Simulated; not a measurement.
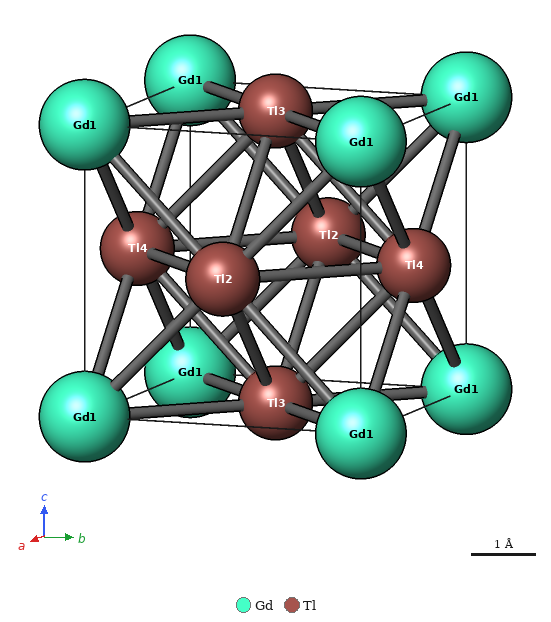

The structure as given in the input (ball-and-stick view of the cell of the calculation, seen slightly off an axis; atoms are numbered from 1 in the order of the input). An atom can appear more than once, as a periodic image.

**GdTl$_{3}$: single-point calculation**

- system: GdTl$_{3}$ (Pm-3m, 4 atoms in the cell)
- method: DFT LDA+U, scalar-relativistic, plane waves, PAW, Ueff = 6 eV on Gd f, spin-polarised

It belongs to a series of runs on one base structure; here: coarse mesh, to find the state of the open shells. Figures and captions count atoms from 1; the log counts them from 0 in places.

Output
```
Gd: projections on atomic orbitals take those of the free atom [Kr 4d10] 4f7 5s2 5p6 5d1 6s2, of charge +0.00 (hamiltonian.pseudopotentials.projection_atoms); the dataset's partial waves leave at most 2.5e-4 of an orbital's norm unspanned inside its sphere
Tl: projections on atomic orbitals take those of the free atom [Xe 4f14] 5d10 6s2 6p1, of charge +0.00 (hamiltonian.pseudopotentials.projection_atoms); the dataset's partial waves leave at most 3.0e-5 of an orbital's norm unspanned inside its sphere
Engine: dft, aarch64-unknown-linux-gnu
Pseudopotentials: kind: paw
Pseudopotential: Gd, paw, valence charge 18, recommended cutoff 420 eV (normal), Gd.paw
Pseudopotential: Tl, paw, valence charge 13, recommended cutoff 420 eV (normal), Tl.paw
Functional definition: SPW92
  exchange = slater_x
  correlation = pw_c
Crystal: 4 atoms, lattice volume = 103.162 Å³
Basis set: ecut = 420 eV, 2007 PW (Γ)
Bands: 39, of which v1, the nominal top of the filled ones, is band 29 counted from 1 (28 counted from 0)
Symmetry: 48 space group operations
Space group: Pm-3m (ITA 221), of the structure as read, at distance tolerance 4.7e-5 Å
Magnetic group: BNS 221.92 (UNI 1594), of the structure as read, at distance tolerance 4.7e-5 Å
k-points: 4 of 27
Non-local potential: Gd, projectors of the file, l = 0: 3, l = 1: 2, l = 2: 2, l = 3: 3
Non-local potential: Tl, projectors of the file, l = 0: 2, l = 1: 2, l = 2: 2, l = 3: 1
PAW form: soft (Blöchl's): semilocal exchange-correlation on the pseudo side does not see the compensation charge
PAW frozen core: Gd, regenerated for the run's functional, and the local potential with it (the file was generated under x = pbe(κ = 0.804, μ = 0.2195149727645171), c = pbe(β = 0.06672455060314922))
PAW frozen core: Tl, regenerated for the run's functional, and the local potential with it (the file was generated under x = pbe(κ = 0.804, μ = 0.2195149727645171), c = pbe(β = 0.06672455060314922))
PAW one-centre angular grid: Gd, 590 points (default); XC on 64 Gauss nodes
PAW one-centre angular grid: Tl, 590 points (default); XC on 64 Gauss nodes
Initial density: superposition of atomic densities (chi_scale 0.1, normalization cell)
Starting moments: Σ|m| = 7 μB on 1 of 4 sites
Initial wavefunctions: pseudopotential atomic-orbital guess
Functional: x = slater, c = lda
iter 1 solved again at ethr=2.14e-3 eV; its pass at ethr=3.10e-3 eV (dr2=1.22e0 eV) is discarded
SCF iter   1: F=—  HF=-42567.150891 eV  |F-HF|=—  |Δ(HF+E_count)|=         —  Δρ=3.06e-2 (↑1.41e-2 ↓3.06e-2)  dr2=1.23e0  dr2_m=2.77e-1  M=7.404 μB ∫|m|=7.404 μB  β_m=0.30  ethr=2.14e-3  ⟨swp⟩=1.0  Hψ=1512  notcnv=0
Mixer restart at iter 1: flushing history
preconditioner: auto → Resta (q_TF=auto, 2.471 Å⁻¹)  ε∞=5.8  [insulator: Δε(μ)=0.049 eV  Ē_g=12.368 eV  σ=0.050 eV  W_gap=0.51  n_scr=26 (ndim 8)  ℏωp=27.1 eV  f_vac=0.000  D(μ)=9.64/eV (n_scr^D=122)  ε∞_Penn≈5.8]
spin=Collinear: Resta preconditioning applied to the charge; magnetization (m = ρ↑ − ρ↓) channel mixes plain (no charge-response kernel on spin).
SCF iter   2: F=—  HF=-42567.247501 eV  |F-HF|=—  |Δ(HF+E_count)|=   9.66e-2  Δρ=2.43e-2 (↑1.04e-2 ↓2.43e-2)  dr2=6.00e-1  dr2_m=2.01e-1  M=7.557 μB ∫|m|=7.557 μB  β_m=0.62  ethr=2.14e-3  ⟨swp⟩=2.6  Hψ=498  notcnv=0
SCF iter   3: F=—  HF=-42567.733856 eV  |F-HF|=—  |Δ(HF+E_count)|=   4.86e-1  Δρ=2.19e-3 (↑1.76e-3 ↓2.19e-3)  dr2=9.72e-3  dr2_m=5.92e-4  M=7.741 μB ∫|m|=7.741 μB  β_m=0.64  ethr=1.05e-3  ⟨swp⟩=2.9  Hψ=752  notcnv=0  defer=7
SCF iter   4: F=—  HF=-42567.732262 eV  |F-HF|=—  |Δ(HF+E_count)|=   1.59e-3  Δρ=7.25e-4 (↑7.25e-4 ↓6.65e-4)  dr2=1.61e-3  dr2_m=6.07e-5  M=7.741 μB ∫|m|=7.741 μB  β_m=0.82  ethr=1.70e-5  ⟨swp⟩=2.0  Hψ=588  notcnv=0  defer=8
SCF iter   5: F=—  HF=-42567.732870 eV  |F-HF|=—  |Δ(HF+E_count)|=   6.07e-4  Δρ=1.94e-4 (↑1.94e-4 ↓1.42e-4)  dr2=1.41e-4  dr2_m=4.36e-6  M=7.741 μB ∫|m|=7.741 μB  β_m=0.76  ethr=2.83e-6  ⟨swp⟩=2.0  Hψ=585  notcnv=0  defer=8
SCF iter   6: F=—  HF=-42567.732737 eV  |F-HF|=—  |Δ(HF+E_count)|=   1.33e-4  Δρ=1.34e-4 (↑1.34e-4 ↓6.18e-5)  dr2=2.97e-5  dr2_m=2.07e-6  M=7.741 μB ∫|m|=7.741 μB  β_m=0.79  ethr=2.48e-7  ⟨swp⟩=2.0  Hψ=579  notcnv=0  defer=8
SCF iter   7: F=—  HF=-42567.732727 eV  |F-HF|=—  |Δ(HF+E_count)|=   1.01e-5  Δρ=1.93e-5 (↑1.93e-5 ↓1.82e-5)  dr2=1.72e-6  dr2_m=7.92e-9  M=7.741 μB ∫|m|=7.741 μB  β_m=0.89  ethr=5.22e-8  ⟨swp⟩=2.0  Hψ=491  notcnv=0  defer=8
SCF iter   8: F=—  HF=-42567.732726 eV  |F-HF|=—  |Δ(HF+E_count)|=   3.91e-7  Δρ=4.29e-6 (↑3.96e-6 ↓4.29e-6)  dr2=1.21e-7  dr2_m=5.04e-10  M=7.741 μB ∫|m|=7.741 μB  β_m=0.95  ethr=3.02e-9  ⟨swp⟩=2.0  Hψ=518  notcnv=0  defer=8
SCF iter   9: F=-42567.732726 eV  HF=-42567.732726 eV  |F-HF|=1.24e-10  |Δ(HF+E_count)|=   1.77e-8  Δρ=7.08e-7 (↑7.08e-7 ↓6.69e-7)  dr2=2.42e-9  dr2_m=3.06e-11  M=7.741 μB ∫|m|=7.741 μB  ethr=1.75e-10  ⟨swp⟩=6.0  Hψ=1176  notcnv=0
SCF 1 converged in 9 iterations: F = -42567.732726 eV  dr2 = 2.42e-9
  greatest PAW one-centre occupation: 0.997 electrons in one spin orbital (limit 2), on the Gd atom at site 0 (counted from 0), in its partial waves of l = 0
SCF converged after 9 iterations
Magnetization: 7.7407 μB (32.3704 up, 24.6296 down)
Absolute magnetization: 7.7414 μB (∫|ρ↑−ρ↓|, with the PAW one-centre terms)
Spin contamination: 0.0140 ħ² per cell (⟨S²⟩ above its minimum at these occupations)
Per-site moments (μB) at R_I (Å): [(7.263173413112522, 1.3679859747534446), (0.06241374123332161, 1.3679859747534446), (0.06241374123332107, 1.3679859747534446), (0.06241374123332097, 1.3679859747534446)]
Free energy (F): -42567.732726 eV
Harris-Foulkes:  -42567.732726 eV  (|F-HF|=1.24e-10)
Internal energy: -42567.728768 eV  (E = F + TS)
E sigma→0 (E₀):  -42567.730747 eV
Entropy (-TS):   -0.003958 eV (-0.989 meV/atom)
Fermi energy:    12.553679 eV
--- Per-component energies (eV) ---
  E_band       = 54.652700
  E_kinetic    = 1411.123830
  E_local      = -4392.877158  (includes V_loc(G=0)·N_el)
  E_nonlocal   = 1254.773846
  E_hartree    = 1711.975770
  E_xc         = -920.105441
  E_vxc        = -684.768883  (∫ρ·V_xc dr)
  E_hubbard    = 0.053097  (on-site DFT+U / exact-exchange correction)
  E_vhub       = -20.929037  (the Hubbard potential's part of the band-sum identity)
  E_paw        = -35851.666377  (= ΣΔE_a)
  E_vpaw       = -936.620340  (= ΣTr[D̂ρ^β])
  E_aug_tail   = 0.000097  (compensation charges beyond the density's cutoff)
  E_ewald      = -5781.860781
  E_core_change = 0.854351  (= ΣΔE_core)
  E_smearing   = -0.003958  (= −TS)
  E_closure    = -0.000000  (closes the sum)
  Σ components = -42567.732726   (vs F -42567.732726, Δ=0.00e0)
--- Forces (eV/Å), atoms counted from 1 ---
  atom   1  Gd     0.00000000    -0.00000000     0.00000000
  atom   2  Tl     0.00000000     0.00000000    -0.00000000
  atom   3  Tl     0.00000000    -0.00000000     0.00000000
  atom   4  Tl     0.00000000    -0.00000000    -0.00000000
  max |Σ_I F_I| component: 3.24e-28 eV/Å
--- Stress (GPa, compression-positive) ---
       -1.607807       0.000000       0.000000
       -0.000000      -1.607807       0.000000
        0.000000       0.000000      -1.607807
  P = ⅓ Tr σ = -1.6078 GPa (-16.078 kbar)
--- Band table (eV; the first three rows and the last of 8) ---
  k-point 0 ↑: bands = ["-33.1842", "-10.5559", "-10.5559", "-10.5559", "0.8075", "0.8080", "0.8080", "0.8080", "0.9892", "0.9892", "1.3397", "1.3397", "1.3397", "1.6144", "1.6144", "1.7777", "1.9116", "1.9116", "1.9116", "2.5934", "4.0365", "4.0365", "4.0365", "4.0419", "4.0419", "4.0419", "4.0525", "8.6798", "8.6798", "11.4147", "11.4147", "11.4147", "14.5614", "14.5614", "14.5614", "15.1190", "15.1190", "16.0177", "16.7022"]
  k-point 1 ↑: bands = ["-33.1837", "-10.5857", "-10.5577", "-10.5577", "0.8646", "0.9851", "1.0286", "1.0286", "1.0637", "1.1741", "1.2781", "1.3630", "1.3630", "1.4625", "1.5980", "1.6187", "1.6187", "1.6534", "1.9117", "3.4819", "4.0357", "4.0443", "4.0443", "4.0469", "4.0546", "4.0546", "4.0576", "6.1573", "9.1411", "11.3549", "11.3549", "12.2959", "12.9719", "14.3774", "14.3774", "14.5137", "15.3754", "16.8275", "17.2065"]
  k-point 2 ↑: bands = ["-33.1834", "-10.5834", "-10.5794", "-10.5592", "0.9897", "1.0123", "1.1337", "1.1423", "1.1754", "1.2143", "1.2639", "1.3534", "1.3836", "1.4151", "1.4688", "1.5341", "1.5442", "1.6490", "1.7032", "4.0325", "4.0362", "4.0423", "4.0472", "4.0512", "4.0590", "4.0641", "4.3125", "6.6962", "6.9805", "10.4607", "11.8390", "12.4358", "12.5878", "14.1679", "14.8453", "15.2911", "15.3098", "15.9333", "17.8583"]
  k-point 3 ↓: bands = ["-30.1566", "-8.3045", "-8.2943", "-8.2943", "0.9592", "1.0691", "1.0710", "1.0710", "1.2057", "1.2057", "1.3134", "1.3374", "1.4287", "1.4287", "1.5227", "1.5227", "1.6559", "1.6559", "1.8460", "5.2264", "7.0998", "7.0998", "9.9166", "11.4260", "11.4260", "12.2379", "15.0304", "15.0304", "15.0525", "15.1129", "15.1129", "15.1164", "15.1534", "15.9616", "15.9616", "16.2433", "16.4432", "16.4432", "18.5499"]
Occupation matrices written to [file]
--- Löwdin populations: 4 sites ---
  site symbol       q [e]    m [muB]
     0     Gd     17.5456     7.4875
     1     Tl     13.1282     0.0821
     2     Tl     13.1282     0.0821
     3     Tl     13.1282     0.0821
  spilling = 0.001224 (of n_electrons = 57.000000)
--- Occupation matrices: 1 shell (run DFT+U table (all-electron-ortho-atomic); ε = 1.97e-4) ---
  Gd0 f_4F: site group Oh (m-3m)
  Gd0 f_4F up     Tr n = 6.9970  λ = 0.999 0.999 0.999 1.000 1.000 1.000 1.000  [3× z(x2-y2) 0.33 (T2u 1.00) T2u(1.00) | 4× z3 0.25 (T1u 0.75) T1u(0.75)]
  Gd0 f_4F dn     Tr n = 0.0147  λ = 0.002 0.002 0.002 0.002 0.002 0.002 0.004  [6× z3 0.17 (T1u 0.50) T1u(0.50) | xyz 1.00 (A2u 1.00) A2u(1.00)]
  Tr n, λ and their labels are of the run-group-symmetrised matrices; stabiliser: 48 of 96 elements of G0×{1,Θ} (closed), max defect 3.9e-15 at τ = 4.2e-5
```

File populations.tsv
```
# site	symbol	l	j	q_up	q_dn
# orbitals = lowdin
# n_electrons = 57.000000
# spilling = 0.001224
# projection_atom_Gd: [Kr 4d10] 4f7 5s2 5p6 5d1 6s2
# projection_atom_Tl: [Xe 4f14] 5d10 6s2 6p1
0	Gd	0_5S	-	0.967506	0.970041
0	Gd	0_6S	-	0.190819	0.152308
0	Gd	1_5P	-	2.982844	2.975670
0	Gd	2_5D	-	1.377317	0.913684
0	Gd	3_4F	-	6.998045	0.017352
1	Tl	0_6S	-	0.702405	0.673270
1	Tl	1_6P	-	0.930529	0.880766
1	Tl	2_5D	-	4.972238	4.969014
2	Tl	0_6S	-	0.702405	0.673270
2	Tl	1_6P	-	0.930529	0.880766
2	Tl	2_5D	-	4.972238	4.969014
3	Tl	0_6S	-	0.702405	0.673270
3	Tl	1_6P	-	0.930529	0.880766
3	Tl	2_5D	-	4.972238	4.969014
```

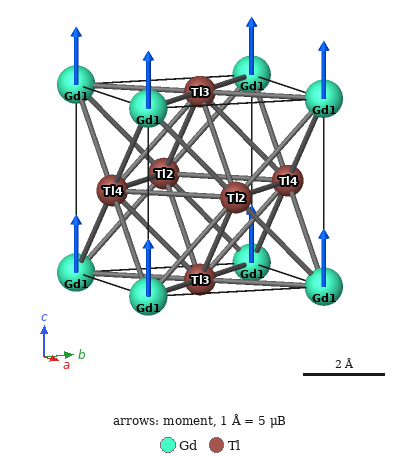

Magnetic moments of the sites as blue arrows (ball-and-stick view of the cell of the calculation, seen slightly off an axis; atoms are numbered from 1 in the order of the input); small moments hardly show. The run is collinear, so the axis drawn is arbitrary. Site moments: Gd1 (7.26 μB); all 3 Tl atoms (0.06 μB). They are counted near the atoms and needn't add up to the moment of the cell.

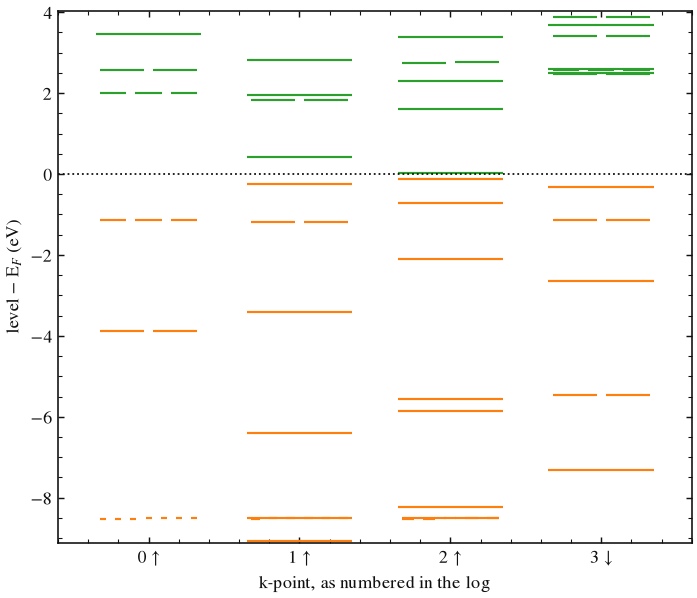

Kohn–Sham levels near the Fermi level (dotted) at the few k-points that the log prints; levels within 0.02 eV of each other stand side by side. The system is metallic on the full mesh.

The run was set up as follows.

Input file
```yaml
crystal:
  lattice:
    - [4.6899983482, 0.0, 0.0]
    - [0.0, 4.6899983482, 0.0]
    - [0.0, 0.0, 4.6899983482]
  atoms:
    - { symbol: Gd, position: [0.0, 0.0, 0.0], spin: 7.0 }
    - { symbol: Tl, position: [0.0, 0.5, 0.5] }
    - { symbol: Tl, position: [0.5, 0.5, 0.0] }
    - { symbol: Tl, position: [0.5, 0.0, 0.5] }
basis:
  ecutwfc: 420
  ecutrho_ratio: 4
kpoints:
  mp_grid: { grid: [3, 3, 3] }
hamiltonian:
  xc: lda
  hubbard: { sites: [{ species: Gd, l: f, u_eff: 6.0 }] }
scf:
  occupations: { method: gaussian, width: 0.05 }
output:
  forces: true
  stress: true
  eigenvalues: true
  populations: true
  hubbard: { sites: [{ species: Gd, l: f }] }
magnetization:
  spin_polarized: true
```

Launch command:
```bash
dft run input.yaml --threads 4 --pin off --max-ram 9216MiB --backend cpu --events-out ev --progress --plain --runs-dir out
```

Summary

- outcome: converged
- space group (tolerance 0.01 Å): Pm-3m (221)
- electrons treated: 57
- free energy: −42567.7327 eV
- Fermi energy: 12.554 eV
- gap on the k-point mesh: none (metallic)
- net moment of the cell: 7.74 μB
- integrated absolute moment: 7.74 μB
- pressure: −1.61 GPa
- largest force (length of the vector): under 0.001 eV/Å
- hardware: 4 threads of Arm Neoverse V1, 24 GiB of memory available, shared host
- wall time: 2 s (CPU time 5.3 s)
- peak memory: 0.4 GiB

Remarks

DFT+U on an f shell has many self-consistent states, and spin–orbit coupling is left out here.
